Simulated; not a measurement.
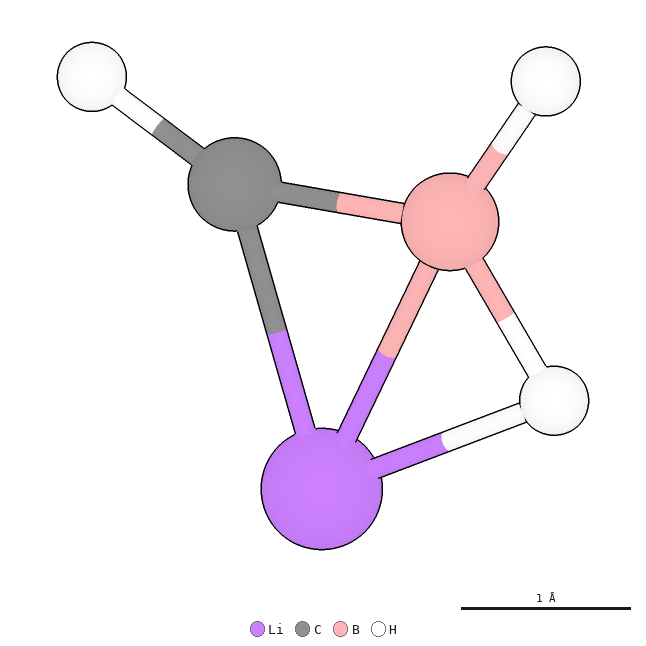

Simulated data, not a measurement (program: the program).

The picture shows a molecular structure as a ball-and-stick model. Every bond is drawn as one stick, whatever its order.

State: neutral, doublet.

Question: What is the molecular formula?

Answer: CH₃BLi, 6 atoms: 1 carbon, 3 hydrogen, 1 boron and 1 lithium.

Question: How many bonds of each kind are drawn?

Answer: 2 B–H, 1 C–Li, 1 C–B, 1 B–Li, 1 Li–H, 1 C–H. Sticks follow a distance rule.

Question: Give the symmetry (Schoenflies symbol).

Answer: Cs.

Question: How many sets of symmetry-equivalent atoms are there?

Answer: 6: 1 Li, 1 C, 1 B, 1 H, 1 H, 1 H.

Cost: the PBE0-D4/def2-TZVP relaxation behind this (6 atoms in its input) took 19 s on 2 threads of Intel Xeon 6975P-C. The host was shared, and the program was a development build.
